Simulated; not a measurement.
## Photoemission of amorphous ZrO2

Aim: make a small model of amorphous ZrO2 and see how disorder spreads its core levels and valence spectrum.

Main program and level: unnamed code; DFT, PBEsol, plane-wave PAW, default files, scalar-relativistic.

## Step 1: The structure

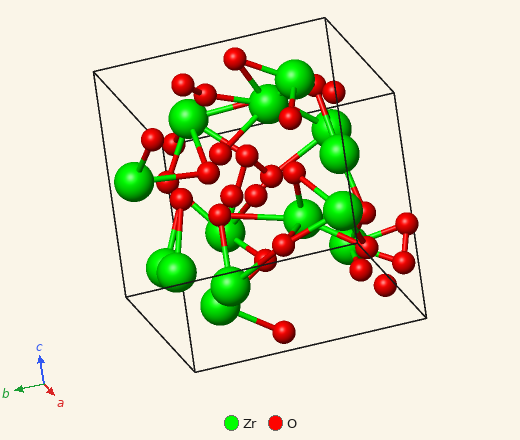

Start, viewed from a free direction; zirconium green, oxygen red. Bonds to atoms that aren't drawn are left out.

The cell holds 42 atoms: 14 Zr and 28 O. Its edges and angles: a = 8.198 Å, b = 8.198 Å, c = 8.198 Å, α = 90.0°, β = 90.0°, γ = 90.0°. How the cell was made: glass; density 5.2 g/cm³; hottest run set to 3500 K; random start, relaxed, three short dynamics runs, relaxed.

## Step 2: Relaxing the atoms

Random starting positions are first pushed apart, with loose settings.

The input, input.yaml:

```yaml
crystal:
  lattice:
    - [8.1976756588, 0.0, 0.0]
    - [0.0, 8.1976756588, 0.0]
    - [0.0, 0.0, 8.1976756588]
  atoms:
    - { symbol: Zr, position: [0.5381643515, 0.3432708698, 0.3690672398] }
    - { symbol: Zr, position: [0.3744967656, 0.9874449902, 0.6327562726] }
    - { symbol: Zr, position: [0.9704891521, 0.2759831364, 0.8947901879] }
    - { symbol: Zr, position: [0.692619621, 0.799769674, 0.9736249402] }
    - { symbol: Zr, position: [0.9092304262, 0.7674444127, 0.5336816651] }
    - { symbol: Zr, position: [0.2297531101, 0.8711518039, 0.1743709351] }
    - { symbol: Zr, position: [0.4360742016, 0.3946094406, 0.8563992608] }
    - { symbol: Zr, position: [0.9933759887, 0.2775687892, 0.3896663754] }
    - { symbol: Zr, position: [0.3307718776, 0.2438641092, 0.8946333685] }
    - { symbol: Zr, position: [0.6830304645, 0.1875431185, 0.6679577511] }
    - { symbol: Zr, position: [0.1371303257, 0.8062631959, 0.1082777935] }
    - { symbol: Zr, position: [0.4806278306, 0.6736414925, 0.1294310277] }
    - { symbol: Zr, position: [0.818217984, 0.8096899981, 0.1897274883] }
    - { symbol: Zr, position: [0.2304282211, 0.0973234384, 0.2432015981] }
    - { symbol: O, position: [0.1376188068, 0.8275205192, 0.7025882366] }
    - { symbol: O, position: [0.2762028702, 0.614034081, 0.8958258955] }
    - { symbol: O, position: [0.1762065871, 0.5393733869, 0.3962844216] }
    - { symbol: O, position: [0.7166844435, 0.0832746097, 0.0719338137] }
    - { symbol: O, position: [0.1022022146, 0.6590862519, 0.8931224149] }
    - { symbol: O, position: [0.7178438714, 0.5706108357, 0.5864677269] }
    - { symbol: O, position: [0.1794997236, 0.4445639493, 0.9831290099] }
    - { symbol: O, position: [0.9755910698, 0.0562265324, 0.2520644627] }
    - { symbol: O, position: [0.5084117141, 0.0870610055, 0.1710535857] }
    - { symbol: O, position: [0.541178644, 0.7128645573, 0.6620054415] }
    - { symbol: O, position: [0.7550354804, 0.1361383712, 0.4177603618] }
    - { symbol: O, position: [0.9352549974, 0.9356228788, 0.9741933746] }
    - { symbol: O, position: [0.3130465235, 0.5947218244, 0.6425056398] }
    - { symbol: O, position: [0.9245756599, 0.5443168687, 0.7349928323] }
    - { symbol: O, position: [0.7977827996, 0.9509269029, 0.7640185618] }
    - { symbol: O, position: [0.0568564453, 0.0217702048, 0.6929512769] }
    - { symbol: O, position: [0.7979133529, 0.5889239048, 0.3307539461] }
    - { symbol: O, position: [0.6932988716, 0.4440252368, 0.9863489085] }
    - { symbol: O, position: [0.1676885685, 0.7503628082, 0.4291372644] }
    - { symbol: O, position: [0.1246233176, 0.2356877951, 0.6512031872] }
    - { symbol: O, position: [0.9869082541, 0.0222855315, 0.4196547122] }
    - { symbol: O, position: [0.4299119412, 0.6629339228, 0.425903065] }
    - { symbol: O, position: [0.276896902, 0.2891926065, 0.4736314085] }
    - { symbol: O, position: [0.6564240075, 0.2432864555, 0.9766304502] }
    - { symbol: O, position: [0.2868038467, 0.3797495288, 0.177666039] }
    - { symbol: O, position: [0.9798607363, 0.5991929998, 0.075005605] }
    - { symbol: O, position: [0.8285137646, 0.2033119466, 0.2058092824] }
    - { symbol: O, position: [0.7639231439, 0.5952142552, 0.7842184283] }
kpoints:
  mp_grid: { grid: [1, 1, 1] }
scf:
  occupations: { method: fermi_dirac, width: 0.1 }
  n_extra_bands: 27
hamiltonian:
  xc: pbesol
  pseudopotentials: { kind: paw }
output:
  forces: true
basis:
  ecutwfc: 320
relax:
  f_tol: 0.2
  max_steps: 25
```

Run with:

```
$ dft run input.yaml --threads 8 --pin off --max-ram 40960MiB --backend cuda --events-out ev --progress --plain --runs-dir out
```

Numbers of over 12 decimals in the logs are rounded to 6 here.

The program printed:

```text
Warning: basis.ecutwfc = 320 eV is below the records' recommended 420 eV, and the density's cutoff is lower with it unless basis.ecutrho_ratio is high enough to keep the records' density cutoff: compare with a run at a higher cutoff
The last accepted step is kept in <dir> (removed where the run ends without a failure and the disk answers)
scf.n_extra_bands = 27 over 168 filled bands (N_el = 336.0): the run solves 195 bands
Engine: dft, aarch64-unknown-linux-gnu
Pseudopotentials: kind: paw
Pseudopotential: Zr, paw, valence charge 12, recommended cutoff 420 eV (normal), Zr.paw
Pseudopotential: O, paw, valence charge 6, recommended cutoff 420 eV (normal), O.paw
Functional definition: PBEsol
  exchange = pbesol_x
  correlation = pbesol_c
[...]
Crystal: 42 atoms, lattice volume = 550.899 Å³
Basis set: ecut = 320 eV, 7123 PW (Γ), exchange–correlation on 96×96×96 points (8 copies of the dense FFT grid, shifted against one another)
Bands: 195, of which v1, the nominal top of the filled ones, is band 168 counted from 1 (167 counted from 0)
Symmetry: 1 space group operations
Space group: P1 (ITA 1), of the structure as read, at distance tolerance 8.2e-5 Å
k-points: 1
Non-local potential: Zr, projectors of the file, l = 0: 3, l = 1: 2, l = 2: 2, l = 3: 2
Non-local potential: O, projectors of the file, l = 0: 2, l = 1: 2, l = 2: 1
PAW form: soft (Blöchl's): semilocal exchange-correlation on the pseudo side does not see the compensation charge
PAW frozen core: Zr, regenerated for the run's functional, and the local potential with it (the file was generated under x = pbe(κ = 0.804, μ = 0.219515), c = pbe(β = 0.066725))
PAW frozen core: O, regenerated for the run's functional, and the local potential with it (the file was generated under x = pbe(κ = 0.804, μ = 0.219515), c = pbe(β = 0.066725))
PAW one-centre angular grid: Zr, 590 points (default); XC on 64 Gauss nodes
PAW one-centre angular grid: O, 110 points (default); XC on 64 Gauss nodes
Initial density: superposition of atomic densities (neutral atoms: chi_scale 0, normalization atom), corrected by the library's trained network
Initial wavefunctions: pseudopotential atomic-orbital guess
[...]
Functional: x = pbesol(κ = 0.804, μ = 0.123457), c = pbesol(β = 0.046)
SCF iter   1: F=—  HF=-85807.222801 eV  |F-HF|=—  |Δ(HF+E_count)|=         —  Δρ=1.87e0  dr2=4.73e4  ethr=1.77e-3  ⟨swp⟩=83.0  Hψ=7345  notcnv=0  defer=21
preconditioner: auto → LDOS  [metal: Δε(μ)=0.120 eV  Ē_g=13.497 eV  σ=0.100 eV  W_gap=0.29  n_scr=146 (ndim 8)  ℏωp=23.0 eV  f_vac=0.190  D(μ)=12.13/eV (n_scr^D=80)  β→1.0]
SCF iter   2: F=—  HF=-82065.450636 eV  |F-HF|=—  |Δ(HF+E_count)|=    3.74e3  Δρ=1.73e0  dr2=4.06e4  ethr=1.77e-3  ⟨swp⟩=32.0  Hψ=5598  notcnv=0  defer=16
[...]
relax step   1: F+E_penalty+E_count = -73240.84320097 eV  Δ(F+E_penalty+E_count) = +0.000e0 eV  max|allowed force component| = 4.699e2 eV/Å  Δτ_max = 0.0000 Å  (17 SCF iters, dr2 threshold 1.00e-4 eV, accepted)
[...]
relax step   2: F+E_penalty+E_count = -73375.38623197 eV  Δ(F+E_penalty+E_count) = -1.345e2 eV  max|allowed force component| = 1.011e2 eV/Å  Δτ_max = 0.1950 Å  (10 SCF iters, dr2 threshold 1.00e-4 eV, accepted)
[...]
relax step   7: F+E_penalty+E_count = -73476.17222594 eV  Δ(F+E_penalty+E_count) = -8.715e0 eV  max|allowed force component| = 4.625e0 eV/Å  Δτ_max = 0.1950 Å  (9 SCF iters, dr2 threshold 1.00e-4 eV, accepted)
[...]
relax step  17: F+E_penalty+E_count = -73520.08128512 eV  Δ(F+E_penalty+E_count) = -3.714e0 eV  max|allowed force component| = 3.662e0 eV/Å  Δτ_max = 0.1952 Å  (9 SCF iters, dr2 threshold 1.00e-4 eV, accepted)
[...]
relax step  25: F+E_penalty+E_count = -73534.40165977 eV  Δ(F+E_penalty+E_count) = -1.394e0 eV  max|allowed force component| = 1.662e0 eV/Å  Δτ_max = 0.1947 Å  (15 SCF iters, accepted)
Step failed. What follows is not a result of the run: it is the report of the last solve that finished, which converged after 15 SCF iterations.
Free energy (F): -73534.401660 eV
Harris-Foulkes:  -73534.401660 eV  (|F-HF|=6.27e-8)
Internal energy: -73534.111109 eV  (E = F + TS)
E sigma→0 (E₀):  -73534.256384 eV
Entropy (-TS):   -0.290551 eV (-6.918 meV/atom)
Fermi energy:    11.110399 eV
--- Per-component energies (eV) ---
  E_band       = -1877.505413
  E_kinetic    = 9672.736441
  E_local      = -21863.027230  (includes V_loc(G=0)·N_el)
  E_nonlocal   = 2405.505852
  E_hartree    = 7671.481986
  E_xc         = -4323.875853
  E_vxc        = -5331.070699  (∫ρ·V_xc dr)
  E_paw        = -44836.333359  (= ΣΔE_a)
  E_vpaw       = -2104.795207  (= ΣTr[D̂ρ^β])
  E_aug_tail   = 0.178836  (compensation charges beyond the density's cutoff)
  E_ewald      = -22264.085929
  E_core_change = 3.308148  (= ΣΔE_core)
  E_smearing   = -0.290551  (= −TS)
  E_closure    = -0.000000  (closes the sum)
  Σ components = -73534.401660   (vs F -73534.401660, Δ=0.00e0)
--- Forces (eV/Å), atoms counted from 1 ---
  atom   1  Zr    -0.24812206    -0.64185196    -0.20800387
  atom   2  Zr    -0.08442185     0.29082050    -0.08933274
  atom   3  Zr    -0.09884536     0.10940519    -0.23394290
  atom   4  Zr     0.16011936     1.58854157     0.90579424
  atom   5  Zr    -0.38065105    -0.61788031     0.34341230
  atom   6  Zr    -1.45311219     0.00568434     1.01063837
  atom   7  Zr    -0.71660351    -0.85199765    -0.21121044
  atom   8  Zr    -0.09125188    -0.00232600    -0.10691482
[...]
atom  39  O     -0.31234391    -0.15850358    -0.04326866
  atom  40  O     -0.02679810    -0.21923976     0.02828140
  atom  41  O      0.03221014    -0.11168797     0.11572243
  atom  42  O      1.20898808    -0.69617965    -1.12648690
  max |Σ_I F_I| component: 2.53e-4 eV/Å
End of that report.
this run last wrote the structure of step 25 to <dir>
Error: geometry relaxation did not converge after 25 steps: max|allowed force component| = 1.66e0 eV/Å (threshold 2.0e-1). Raise `relax.max_steps` over both its present limit and 25, loosen `relax.f_tol`, or start from a geometry closer to equilibrium. Where this run's directory can be resumed (`checkpoint.write`), a resume goes on for up to `relax.max_steps` more
```

Elapsed: 11 s, on 1 × NVIDIA GB200 with 8 threads of Arm Neoverse V2, shared host; peak memory 1 GiB.

The run stopped without converging, so none of its numbers is a property of the system.

The program's message: “Error: geometry relaxation did not converge after 25 steps: max|allowed force component| = 1.66e0 eV/Å (threshold 2.0e-1). Raise `relax.max_steps` over both its present limit and 25, loosen `relax.f_t …”

[end of part 1 of 7]

[Logs are printed without paths, hosts, clocks, repeated set-up lines and the standing remarks that a program may print on its own settings, such as how far it seeks lower states.]

[Hosts, paths, dates, database ids (printed as entryN), source tags and the programs' standing remarks are cut or masked in the printed files.]

[Maps of the electrostatic potential energy from the program leave out the sawtooth potential of an applied field or a dipole correction, so their vacuum need not be flat; work functions include it.]
